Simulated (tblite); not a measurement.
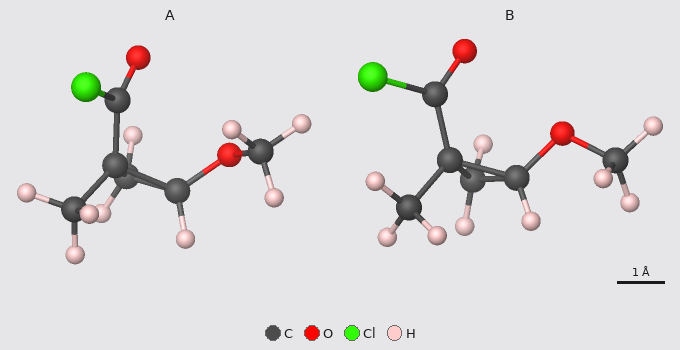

Two geometries of C6H9ClO2, drawn at one scale. One is the start of a relaxation, the other its converged end. The picture is a ball-and-stick view, seen face on.

The calculation used GFN2-xTB geometry optimisation, gas phase in tblite 0.8.0. 

Question: Which one is relaxed?

Answer: Structure A is the relaxed one. Over 122 geometry steps the energy falls by 17.9 kcal/mol. The atom that moves furthest after the best rigid fit is the Cl atom (1.34 Å). Largest moves by element: Cl 1.34 Å, H 1.26 Å, O 0.64 Å, C 0.53 Å. Among the contacts that change: C–C 1.535 → 1.481 Å, C–O 1.233 → 1.187 Å, C–C 1.506 → 1.550 Å, C–Cl 1.757 → 1.787 Å. Bond angles that change, for instance: C–O–C 106.4° → 114.0°, C–C–H 113.7° → 119.2°, H–C–H 103.4° → 109.0°. Among other motions, torsion angles change about C–O by about 65°, C–C by about 55°.

Timing: the GFN2-xTB geometry optimisation behind this (18 atoms in its input) took 0.92 s of wall time on one thread of AMD EPYC 9R45, with a peak memory of 0.18 GiB. The host was shared with other jobs, which can slow a run.
